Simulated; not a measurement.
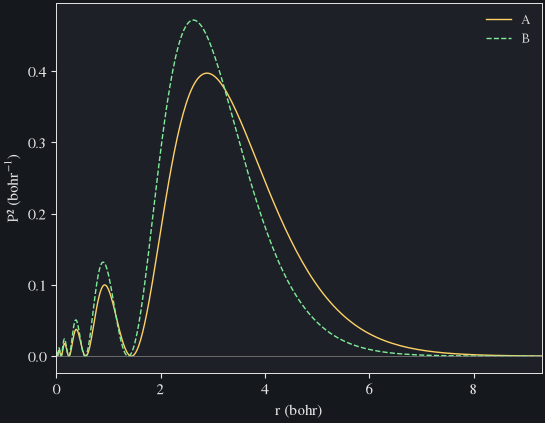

Two nuclei with the same 69 electrons, [Xe] 4f14 6s1 (high spin), were computed: Lu²⁺; Yb⁺. Level of theory: scalar-relativistic Kohn-Sham, LB94 model potential, spin-polarised, spherical densities, finite nucleus. Computed with the in-house radial solver.

The plot shows P² of the 6s up orbital in both runs (large components where relativistic).

**Assign A and B.**

A is Yb⁺ (⟨r⟩ = 3.32 bohr, eigenvalue −13.5 eV); B is Lu²⁺ (⟨r⟩ = 2.92 bohr, eigenvalue −22.7 eV). The larger nuclear charge pulls the orbital in.

Cost: of two timed runs behind this, the shorter needed 11 s of wall time and the longer 12 s, on one thread (processor not recorded).
